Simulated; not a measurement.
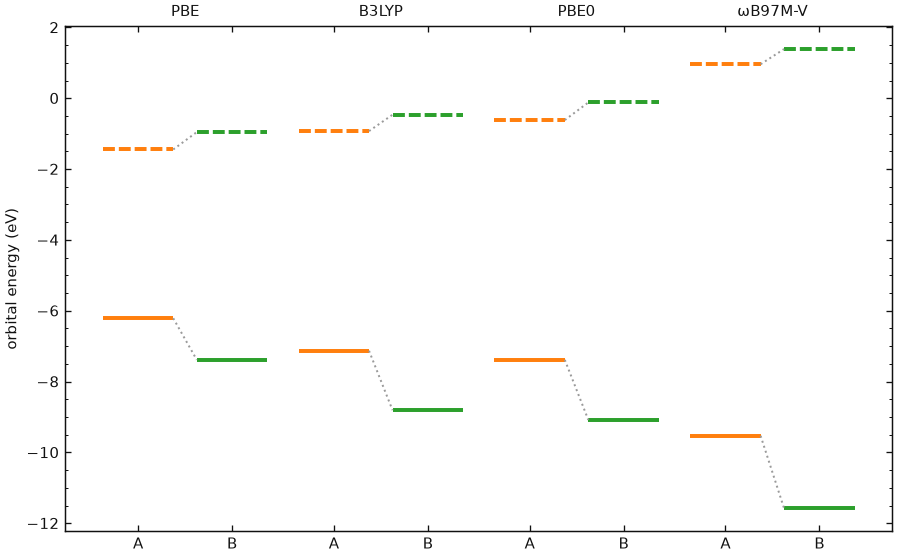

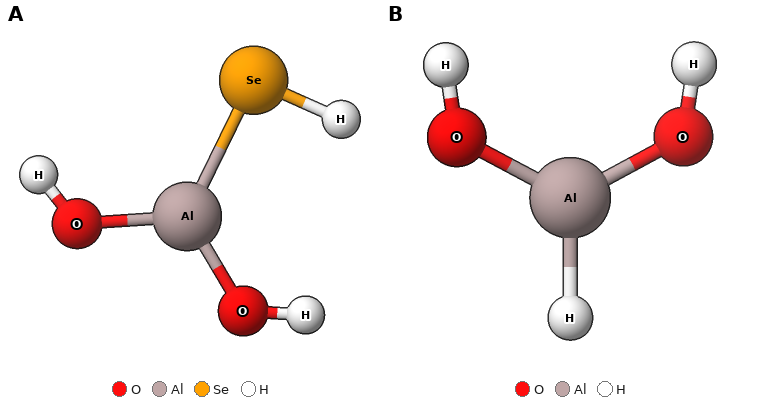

One change: A, AlH₃SeO₂ (SMILES [OH][Al]([OH])[SeH]), becomes B, AlH₃O₂ (SMILES [OH][AlH][OH]). SeH on Al is replaced by H. HOMO (solid) and LUMO (dashed) computed in def2-TZVPP at PBE0-D4/def2-TZVP geometries, both minima by their frequencies, gas phase. Empty levels above zero depend strongly on the basis.

**What does the change do to HOMO and LUMO?**

PBE: the HOMO falls by 1.17 eV, the LUMO rises by 0.49 eV, and the separation goes from 4.77 to 6.43 eV. B3LYP: the HOMO falls by 1.68 eV, the LUMO rises by 0.46 eV, and the separation goes from 6.20 to 8.34 eV. PBE0: the HOMO falls by 1.69 eV, the LUMO rises by 0.50 eV, and the separation goes from 6.77 to 8.96 eV. ωB97M-V: the HOMO falls by 2.05 eV, the LUMO rises by 0.43 eV, and the separation goes from 10.49 to 12.97 eV.

**Do the functionals agree on the effect?**

They agree on the direction for both levels; the HOMO shift lies between −2.05 and −1.17 eV and the LUMO shift between 0.43 and 0.50 eV, while the separations themselves differ by up to 6.5 eV between functionals.
